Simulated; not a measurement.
# AgC (built on the sites of a database entry of LiC): a soft mode frozen in

Aim: this structure of AgC (built on the sites of a database entry of LiC) is to be tested for unstable modes, and one is followed downhill.

Method: DFT PBEsol, scalar-relativistic, plane waves, PAW.

The structure was built from a prototype and need not be the compound's stable phase.

## Step 1: Set-up

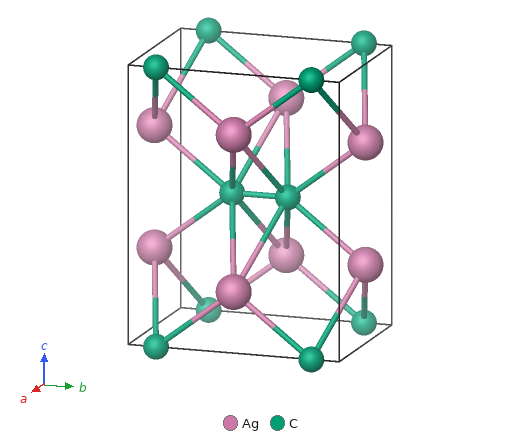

Start, viewed slightly off an axis; silver pink, carbon teal. This picture shows the conventional cell, with its axes. Some periodic images of atoms are drawn too.

## Step 2: Phonons on a q mesh

The cell comes from relaxations at this level that are not shown. Stability and thermal properties need the whole zone. Linear response on a 2×2×2 q mesh gives force constants as far as a supercell of that size would, and the tensors from the zone-centre run are typed in so that the long-range dipole term is interpolated apart.

The input, input.yaml:

```yaml
crystal:
  lattice:
    - [-1.7688297355, 2.4311252539, 3.1367103838]
    - [1.7688297355, -2.4311252539, 3.1367103838]
    - [1.7688297355, 2.4311252539, -3.1367103838]
  atoms:
    - { symbol: Ag, position: [0.7188214507, 0.2188214507, 0.5] }
    - { symbol: Ag, position: [0.2811785493, 0.7811785493, 0.5] }
    - { symbol: C, position: [0.1319706291, 0.0, 0.1319706291] }
    - { symbol: C, position: [0.8680293709, 0.0, 0.8680293709] }
kpoints:
  mp_grid: { grid: [8, 8, 8] }
hamiltonian:
  xc: pbesol
scf:
  occupations: { method: fixed }
output:
  eigenvalues: true
phonons:
  method: dfpt
  qmesh: [2, 2, 2]
  temperatures: { t_max: 1000, t_step: 50 }
  qpath:
    path:
      - [[0.0, 0.0, 0.0], [0.5, 0.5, -0.5], [0.32949929, 0.67050071, -0.32949929]]
      - [[-0.32949929, 0.32949929, 0.32949929], [0.0, 0.0, 0.0], [0.40017783, -0.40017783, 0.40017783]]
      - [[0.59982217, 0.40017783, -0.40017783], [0.5, 0.5, -0.5]]
      - [[0.0, 0.0, 0.0], [0.0, 0.5, 0.0], [0.25, 0.25, 0.25], [0.5, 0.0, 0.0], [0.0, 0.0, 0.0], [0.0, 0.0, 0.5], [0.25, 0.25, 0.25]]
    npoints: 10
  non_analytic_term:
    high_frequency_dielectric_tensor: [[6.243, 0.0, 0.0], [0.0, 9.6562, 0.0], [0.0, 0.0, 10.2556]]
    born_effective_charges:
      - { species: Ag, tensor: [[0.706, 0.0, 0.0], [0.0, 0.5228, 0.0], [0.0, 0.0, 0.9714]] }
      - { species: Ag, tensor: [[0.706, 0.0, 0.0], [0.0, 0.5228, 0.0], [0.0, 0.0, 0.9714]] }
      - { species: C, tensor: [[-0.706, 0.0, 0.0], [0.0, -0.5228, 0.0], [0.0, 0.0, -0.9714]] }
      - { species: C, tensor: [[-0.706, 0.0, 0.0], [0.0, -0.5228, 0.0], [0.0, 0.0, -0.9714]] }
    source: "zone-centre run at this cell"
```

Launch:

```
$ dft run input.yaml --threads 8 --pin off --max-ram 14336MiB --backend cpu --events-out ev --progress --plain --runs-dir out
```

Numbers of over 12 decimals in the logs are rounded to 6 here.

The log of the run:

```text
Warning: phonons: the dynamical matrix that this run interpolates holds no multipole term above the dipole-dipole one, and a site of this crystal is no centre of inversion, so its interpolated transverse optical and acoustic branches and sound speeds can stay off near Gamma, and the density of states and the thermodynamics with them. What a run solves at a wave vector of phonons.qpoints, Gamma apart, where the deck admits one, is free of this, and under fd what a larger phonons.supercell samples
Engine: dft, x86_64-unknown-linux-gnu
Pseudopotentials: kind: paw
Pseudopotential: Ag, paw, valence charge 19, recommended cutoff 420 eV (normal), Ag.paw
Pseudopotential: C, paw, valence charge 4, recommended cutoff 420 eV (normal), C.paw
Functional definition: PBEsol
  exchange = pbesol_x
  correlation = pbesol_c
Crystal: 4 atoms, lattice volume = 53.955 Å³
Basis set: ecut = 420 eV, 1047 PW (Γ), exchange–correlation on 60×60×60 points (8 copies of the dense FFT grid, shifted against one another)
Bands: 28, of which v1, the nominal top of the filled ones, is band 23 counted from 1 (22 counted from 0)
Symmetry: 8 space group operations
k-points: 95 of 512
Non-local potential: Ag, projectors of the file, l = 0: 3, l = 1: 2, l = 2: 2, l = 3: 1
Non-local potential: C, projectors of the file, l = 0: 2, l = 1: 2, l = 2: 1
PAW form: soft (Blöchl's): semilocal exchange-correlation on the pseudo side does not see the compensation charge
PAW frozen core: Ag, regenerated for the run's functional, and the local potential with it (the file was generated under x = pbe(κ = 0.804, μ = 0.219515), c = pbe(β = 0.066725))
PAW frozen core: C, regenerated for the run's functional, and the local potential with it (the file was generated under x = pbe(κ = 0.804, μ = 0.219515), c = pbe(β = 0.066725))
PAW one-centre angular grid: Ag, 590 points (default); XC on 64 Gauss nodes
PAW one-centre angular grid: C, 110 points (default); XC on 64 Gauss nodes
Initial density: superposition of atomic densities (neutral atoms: chi_scale 0, normalization atom), corrected by the library's trained network
Initial wavefunctions: pseudopotential atomic-orbital guess
Functional: x = pbesol(κ = 0.804, μ = 0.123457), c = pbesol(β = 0.046)
SCF iter   1: F=—  HF=-15533.924818 eV  |F-HF|=—  |Δ(HF+E_count)|=         —  Δρ=1.33e-2  dr2=1.01e-1  ethr=1.77e-3  ⟨swp⟩=4.0  Hψ=8113  notcnv=0  defer=221
preconditioner: auto → none  [insulator: Δε(μ)=0.639 eV  Ē_g=9.656 eV  n_scr=16 (ndim 8)  ℏωp=27.7 eV  f_vac=0.029  ε∞_Penn≈9.2]
SCF iter   2: F=—  HF=-15533.896045 eV  |F-HF|=—  |Δ(HF+E_count)|=   2.88e-2  Δρ=3.60e-3  dr2=3.71e-3  ethr=2.20e-4  ⟨swp⟩=2.1  Hψ=4978  notcnv=0  defer=279
SCF iter   3: F=—  HF=-15533.895118 eV  |F-HF|=—  |Δ(HF+E_count)|=   9.27e-4  Δρ=1.34e-3  dr2=4.25e-4  ethr=8.06e-6  ⟨swp⟩=2.0  Hψ=4335  notcnv=0  defer=285
SCF iter   4: F=—  HF=-15533.895297 eV  |F-HF|=—  |Δ(HF+E_count)|=   1.79e-4  Δρ=7.47e-4  dr2=3.02e-4  ethr=9.23e-7  ⟨swp⟩=2.0  Hψ=4170  notcnv=0  defer=285
SCF iter   5: F=—  HF=-15533.895239 eV  |F-HF|=—  |Δ(HF+E_count)|=   5.79e-5  Δρ=1.25e-4  dr2=3.09e-6  ethr=6.57e-7  ⟨swp⟩=2.0  Hψ=3871  notcnv=0  defer=128
SCF iter   6: F=—  HF=-15533.895243 eV  |F-HF|=—  |Δ(HF+E_count)|=   3.42e-6  Δρ=2.97e-5  dr2=1.95e-7  ethr=6.71e-9  ⟨swp⟩=2.0  Hψ=3904  notcnv=0  defer=95
SCF iter   7: F=—  HF=-15533.895243 eV  |F-HF|=—  |Δ(HF+E_count)|=   2.06e-7  Δρ=7.34e-6  dr2=9.21e-9  ethr=4.24e-10  ⟨swp⟩=2.0  Hψ=3925  notcnv=0  defer=95
SCF iter   8: F=—  HF=-15533.895243 eV  |F-HF|=—  |Δ(HF+E_count)|=   8.55e-9  Δρ=8.34e-7  dr2=1.52e-10  ethr=2.00e-11  ⟨swp⟩=2.0  Hψ=3851  notcnv=0  defer=95
SCF iter   9: F=-15533.895243 eV  HF=-15533.895243 eV  |F-HF|=1.82e-12  |Δ(HF+E_count)|=  3.09e-11  Δρ=1.68e-7  dr2=5.87e-12  ethr=1.00e-12  ⟨swp⟩=11.0  Hψ=14554  notcnv=0
SCF 1 converged in 9 iterations: F = -15533.895243 eV  dr2 = 5.87e-12
  greatest PAW one-centre occupation: 1.001 electrons in one spin orbital (limit 2), on the Ag atom at site 1 (counted from 0), in its partial waves of l = 0
NSCF: frozen V_eff on 95 k-points
NSCF: frozen V_eff on 150 k-points
DFPT response loops at q = (0, 0, 0) (fractional): preconditioner auto → Resta (q_TF=auto, 2.657 Å⁻¹)  ε∞=9.1 (no band partly filled); β = 1.00, the filter's whole step (`scf.mixing.beta` (0.50) is not read by the response loops at its default; to damp them type it under 1.00, their step now; it binds the ground state too); Broyden in place of MSR1
NSCF: frozen V_eff on 520 k-points
DFPT response loops at q = (0, 0, -0.5) (fractional): mixed as the last ones told, above
NSCF: frozen V_eff on 520 k-points
DFPT response loops at q = (0, -0.5, 0) (fractional): mixed as the last ones told, above
NSCF: frozen V_eff on 300 k-points
DFPT response loops at q = (0, -0.5, -0.5) (fractional): mixed as the last ones told, above
NSCF: frozen V_eff on 300 k-points
DFPT response loops at q = (-0.5, -0.5, -0.5) (fractional): mixed as the last ones told, above
SCF converged after 9 iterations
Free energy (F): -15533.895243 eV
Harris-Foulkes:  -15533.895243 eV  (|F-HF|=1.82e-12)
Internal energy: -15533.895243 eV  (E = F + TS)
E sigma→0 (E₀):  -15533.895243 eV
Fermi energy:    12.160150 eV
--- Per-component energies (eV) ---
  E_band       = -588.438479
  E_kinetic    = 1225.076142
  E_local      = -5449.124488  (includes V_loc(G=0)·N_el)
  E_nonlocal   = 223.283111
  E_hartree    = 2415.391941
  E_xc         = -459.077734
  E_vxc        = -582.485733  (∫ρ·V_xc dr)
  E_paw        = -7860.115456  (= ΣΔE_a)
  E_vpaw       = -835.972036  (= ΣTr[D̂ρ^β])
  E_aug_tail   = 0.000615  (compensation charges beyond the density's cutoff)
  E_ewald      = -5630.017052
  E_core_change = 0.687679  (= ΣΔE_core)
  E_smearing   = -0.000000  (= −TS)
  E_closure    = 0.000000  (closes the sum)
  Σ components = -15533.895243   (vs F -15533.895243, Δ=0.00e0)
--- Band table (eV; the first three rows and the last of 95) ---
  k-point 0: bands = [... 19 lower, 9.8513, 11.7773, 12.0923, 12.1548, 12.8851, 16.1206, 17.8563, 19.7673, ... 1 higher]
  k-point 1: bands = [... 19 lower, 9.7506, 11.4097, 11.6681, 12.1073, 13.6249, 16.2980, 17.4432, 19.7203, ... 1 higher]
  k-point 2: bands = [... 19 lower, 9.8321, 10.7171, 11.1830, 11.9966, 14.5428, 16.0297, 17.1937, 18.7401, ... 1 higher]
  k-point 94: bands = [... 19 lower, 9.1404, 9.7588, 9.8947, 10.2145, 17.0365, 17.5721, 17.6162, 17.7719, ... 1 higher]
--- Phonons (Γ-DFPT): 6 representative perturbations + reference (Σ response iterations 19) ---
  ASR residual: 1.255e-4 → 0.000e0 eV/Å²; symmetrization residual: 1.265e-6 eV/Å²
  ASR residual per site (eV/Å²): 2.87e-5 2.87e-5 1.25e-4 1.25e-4
  Γ frequencies (cm⁻¹): -95.81 0.00 0.00 0.00 57.43 110.06 149.40 155.19 258.24 284.38 289.94 1732.21
--- Phonons (arbitrary-q DFPT): 5 irreducible q on the 2×2×2 mesh ---
  q = [0.0000, 0.0000, 0.0000] (star 1, of the zone-centre solve; hermiticity 3.73e-8, symmetrization 1.75e-14): -95.81 -0.00 0.00 0.00 57.43 110.06 149.40 155.19 258.24 284.38 289.94 1732.21
  q = [0.0000, 0.0000, -0.5000] (star 2, 6 solved perturbations in 900 linear systems a pass and spin channel, the states on 260 of 512 k-point pairs; hermiticity 5.25e-8, symmetrization 6.59e-14): 26.68 52.47 70.03 78.04 110.09 130.24 138.78 190.07 270.98 287.77 406.96 1723.82
  q = [0.0000, -0.5000, 0.0000] (star 2, 6 solved perturbations in 900 linear systems a pass and spin channel, the states on 260 of 512 k-point pairs; hermiticity 5.13e-8, symmetrization 6.05e-14): 40.22 61.17 61.41 72.99 81.12 95.03 150.03 236.43 263.81 308.59 321.94 1737.16
  q = [0.0000, -0.5000, -0.5000] (star 2, 6 solved perturbations on 150 of 512 k-point pairs; hermiticity 7.57e-8, symmetrization 6.24e-14): 29.39 53.57 76.41 79.19 92.55 118.23 126.43 134.95 199.52 311.46 409.33 1726.41
  q = [-0.5000, -0.5000, -0.5000] (star 1, 6 solved perturbations in 570 linear systems a pass and spin channel, the states on 150 of 512 k-point pairs; hermiticity 6.32e-8, symmetrization 7.34e-14): 6.57 53.21 71.43 74.80 77.90 89.12 138.34 165.10 213.09 330.83 357.21 1748.07
  sum rule: each row above includes the acoustic sum rule's correction from the zone centre's row sums; it moved no ω² by more than (1.69 cm⁻¹)²
  mesh force constants: q→R imaginary residual 2.00e-18; ASR residual 1.255e-4 → 0.000e0 eV/Å²; symmetrization residual 5.684e-14 eV/Å²
  interpolated dispersion: 116 rows × 12 modes
  density of states and harmonic sums: on the 16×20×22 q-mesh, interpolated from the force constants of a 2×2×2 supercell (with the dipole–dipole term of supplied tensors)
  largest difference from the sums on the solved wave vectors: F 7.31e-2 eV, S 1.01e-4 and C_V 2.82e-5 eV/K
  zero-point energy: 0.209706 eV/cell   skipped modes (ω ≤ 0): 606, of them read as no rigid motion or as one in doubt: 603 (1.720e-1 modes/cell left out, lowest -95.81 cm⁻¹)   left out of the sums: 1.44e-2 of the cell's modes: C_V's classical limit lies that fraction below 3 k_B per atom; for a crystal, a wire or a layer, F and S can be off by more, and a phonons.interpolated_qmesh denser along its periods is the remedy for the sampling
```

The job ended after 88 s (8 threads of Intel Xeon Platinum 8259CL at 2.50GHz (Skylake/Cascade Lake), shared host; peak memory 1.2 GiB).

This step gave:

```yaml
gap_on_the_k_mesh: 0.7250 eV
volume_per_atom: 13.49 Å³
sum_rule_residual_before_enforcement: 1.25e-4 eV/Å²
lowest_frequency_on_the_path: -95.81 cm⁻¹
point_group: mmm
highest_frequency_on_the_path_or_at_a_solved_wavevector: 1748 cm⁻¹
highest_optical_mode_at_the_zone_centre_no_lo_to_term: 1732 cm⁻¹
lowest_optical_zone_centre_mode: -95.81 cm⁻¹
lowest_mode_on_the_q_mesh_acoustic_modes_at_gamma_apart: -95.81 cm⁻¹
```

Frequencies (cm⁻¹) solved at each irreducible wavevector; negative means imaginary. Frequencies by wavevector, by row:

```tsv
q in reciprocal lattice units	star	mode 1	mode 2	mode 3	mode 4	mode 10	mode 11	mode 12
0 0 0	1	-95.8	0	0	0	284.4	289.9	1732
0 0 -0.5	2	26.7	52.5	70	78	287.8	407	1724
0 -0.5 0	2	40.2	61.2	61.4	73	308.6	321.9	1737
0 -0.5 -0.5	2	29.4	53.6	76.4	79.2	311.5	409.3	1726
-0.5 -0.5 -0.5	1	6.6	53.2	71.4	74.8	330.8	357.2	1748
```

Interpolated from a 2×2×2 q mesh, rough between the solved points, with the LO-TO term (at Γ the limit along the path; where Γ stands inside the path, tables give the limit on arrival). Phonon branches along the path, in cm⁻¹:

```tsv
point	branch 1	branch 2	branch 3	branch 4	branch 9	branch 10	branch 11	branch 12
Γ	-96	0	0	0	284	287	290	1732
X	7	53	71	75	213	331	357	1748
F2	29	73	75	79	272	318	321	1742
jump to Σ0	29	73	75	79	272	318	321	1742
Γ	0	0	0	57	258	284	290	1732
Y0	19	27	68	70	206	352	360	1742
jump to U0	19	27	68	70	206	352	360	1742
X	7	53	71	75	213	331	357	1748
jump to Γ	-31	0	0	0	270	284	290	1732
R	40	61	61	73	264	309	322	1737
W	34	45	59	62	291	303	407	1724
S	29	54	76	79	200	312	409	1726
Γ	-96	0	0	0	267	290	292	1732
T	27	52	70	78	271	288	407	1724
W	34	45	59	62	291	303	407	1724
```

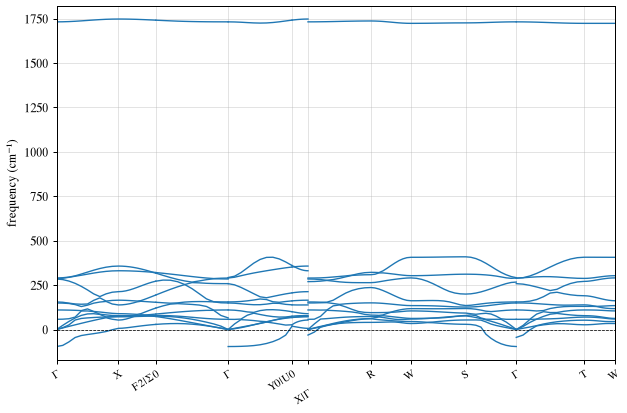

Phonon branches along the path.

Symmetry leaves 5 wavevectors to solve. The lowest mode among them, the acoustic zeros apart, lies at Γ and is imaginary, 95.8i cm⁻¹, so the energy falls along it.

## Step 3: The mode frozen in, largest atomic shift 0 Å

The mode followed lies at Γ with frequency 95.8i cm⁻¹, the softest among the wavevectors solved. At small amplitude the distorted cell has space group no. 44 by a symmetry search on the positions. The undistorted cell that holds it gives the zero of energy on the same k mesh.

input.yaml, the sections that differ from step 2:

```yaml
scf:
  occupations: { method: gaussian, width: 0.02 }
output:
  forces: true
  stress: true
  eigenvalues: true
# crystal, kpoints, hamiltonian: as in step 2
# phonons: removed
```

The log of the run:

```text
[...]
Crystal: 4 atoms, lattice volume = 53.955 Å³
Basis set: ecut = 420 eV, 1047 PW (Γ), exchange–correlation on 60×60×60 points (8 copies of the dense FFT grid, shifted against one another)
Bands: 28, of which v1, the nominal top of the filled ones, is band 23 counted from 1 (22 counted from 0)
Symmetry: 8 space group operations
[...]
k-points: 95 of 512
[...]
--- Band table (eV; the first three rows and the last of 95) ---
  k-point 0: bands = [... 19 lower, 9.8513, 11.7773, 12.0923, 12.1548, 12.8851, 16.1206, 17.8563, 19.7673]
  k-point 1: bands = [... 19 lower, 9.7506, 11.4097, 11.6681, 12.1073, 13.6249, 16.2980, 17.4433, 19.7203]
  k-point 2: bands = [... 19 lower, 9.8322, 10.7171, 11.1830, 11.9966, 14.5428, 16.0297, 17.1937, 18.7401]
  k-point 94: bands = [... 19 lower, 9.1404, 9.7588, 9.8947, 10.2145, 17.0365, 17.5721, 17.6162, 17.7719]
[key lines of the parts left out:]
SCF converged after 7 iterations
Free energy (F): -15533.895243 eV
Fermi energy:    12.523006 eV
P = ⅓ Tr σ = -0.0011 GPa (-0.011 kbar)
```

Elapsed: 1.1 s, on 8 threads; peak memory 0.5 GiB; 6.6 s of CPU time.

This step gave:

| Quantity | Value |
| --- | --- |
| pressure | -0.001126 GPa |
| gap on the k-mesh | 0.7249 eV |
| energy from the undistorted cell | 0 meV/atom |

At this level the gap is 0.72 eV on the k-mesh of the self-consistent run, which can miss the band edges.

## Step 4: The mode frozen in, largest atomic shift 0.22 Å

The atoms are moved along the unstable eigenvector, the largest shift by 0.22 Å, with the cell fixed.

input.yaml, the sections that differ from step 3:

```yaml
crystal:
  lattice:
    - [-1.7688297355, 2.4311252539, 3.1367103838]
    - [1.7688297355, -2.4311252539, 3.1367103838]
    - [1.7688297355, 2.4311252539, -3.1367103838]
  atoms:
    - { symbol: Ag, position: [0.7188214507, 0.2118968874, 0.4930754367] }
    - { symbol: Ag, position: [0.2811785493, 0.774253986, 0.4930754367] }
    - { symbol: C, position: [0.1319706291, 0.0621880093, 0.1941586383] }
    - { symbol: C, position: [0.8680293709, 0.0621880093, 0.9302173802] }
# kpoints, hamiltonian, scf, output: as in step 3
```

The log of the run:

```text
[...]
Crystal: 4 atoms, lattice volume = 53.955 Å³
Basis set: ecut = 420 eV, 1047 PW (Γ), exchange–correlation on 60×60×60 points (8 copies of the dense FFT grid, shifted against one another)
Bands: 28, of which v1, the nominal top of the filled ones, is band 23 counted from 1 (22 counted from 0)
Symmetry: 4 space group operations
[...]
k-points: 95 of 512 (time reversal used)
[...]
--- Band table (eV; the first three rows and the last of 95) ---
  k-point 0: bands = [... 19 lower, 9.8238, 11.7407, 11.8478, 12.1447, 12.8779, 16.4164, 17.5726, 19.7843]
  k-point 1: bands = [... 19 lower, 9.7161, 11.3944, 11.4384, 12.1413, 13.5919, 16.4935, 17.2441, 19.7985]
  k-point 2: bands = [... 19 lower, 9.7861, 10.5920, 11.1893, 12.0195, 14.4759, 15.9885, 17.1829, 18.8812]
  k-point 94: bands = [... 19 lower, 9.1216, 9.7328, 9.9554, 10.5221, 17.1892, 17.5530, 17.7894, 17.8750]
[key lines of the parts left out:]
SCF converged after 7 iterations
Free energy (F): -15533.906924 eV
Fermi energy:    12.563144 eV
P = ⅓ Tr σ = 0.3791 GPa (3.791 kbar)
```

Wall time 1.6 s (8 threads); peak memory 0.56 GiB; 11 s of CPU time.

Numbers from this step:

- pressure: 0.3791 GPa
- gap on the k-mesh: 0.6299 eV
- energy from the undistorted cell: -2.92 meV/atom

The energy, extrapolated to zero smearing, is -2.92 meV/atom against the undistorted cell.

The run ends at a pressure of 0.38 GPa, with forces up to 0.26 eV/Å.

## Step 5: Energy along the mode, all amplitudes (two of the runs are shown above)

An imaginary frequency means negative curvature, so the energy should fall and then rise again as anharmonic terms take over.

This step gave:

```yaml
depth_at_the_lowest_point_sampled: 2.92 meV/atom
largest_atomic_shift_at_that_point: 0.22 Å
```

Table of energy from the parent by largest atomic shift:

```tsv
largest atomic shift (Å)	energy from the parent (meV/atom)
0.000	0
0.040	-0.177
0.080	-0.675
0.140	-1.78
0.220	-2.92
0.320	-0.764
0.450	16.0
```

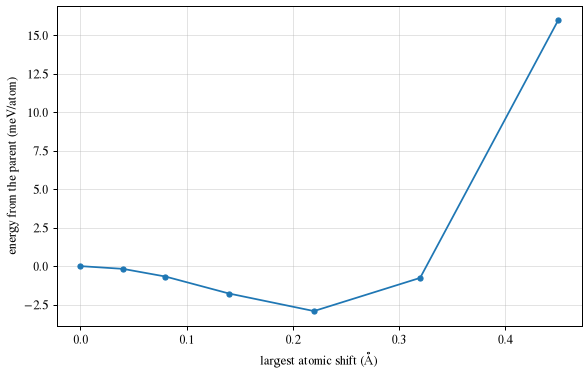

Energy from the parent, plotted against largest atomic shift.

Displacement at unit largest shift by atom:

```tsv
atom	x (Å)	y (Å)	z (Å)	size
Ag1	-0.11	0.00	0.00	0.11
Ag2	-0.11	0.00	0.00	0.11
C3	1.00	0.00	0.00	1.00
C4	1.00	0.00	0.00	1.00
```

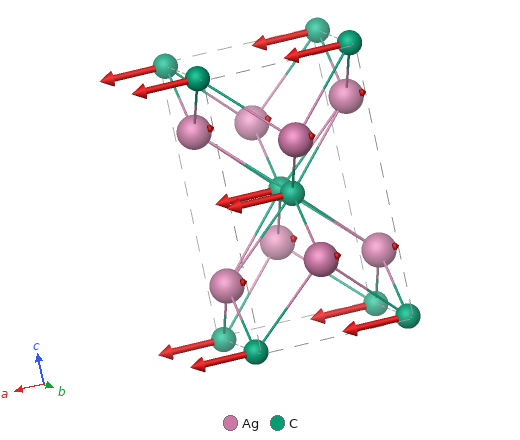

Displacement at unit largest shift as arrows, the longest 1 Å. Some periodic images of atoms are drawn too.

The lowest of the steps tried is at 0.22 Å, 2.92 meV/atom below the parent; the bottom of the well need not coincide with a step.

(Part 1 of 3 ends here.)

[Logs are printed without paths, hosts, clocks, repeated set-up lines and the standing remarks that a program may print on its own settings, such as how far it seeks lower states.]

[Hosts, paths, dates, database ids (printed as entryN), source tags and the programs' standing remarks are cut or masked in the printed files.]
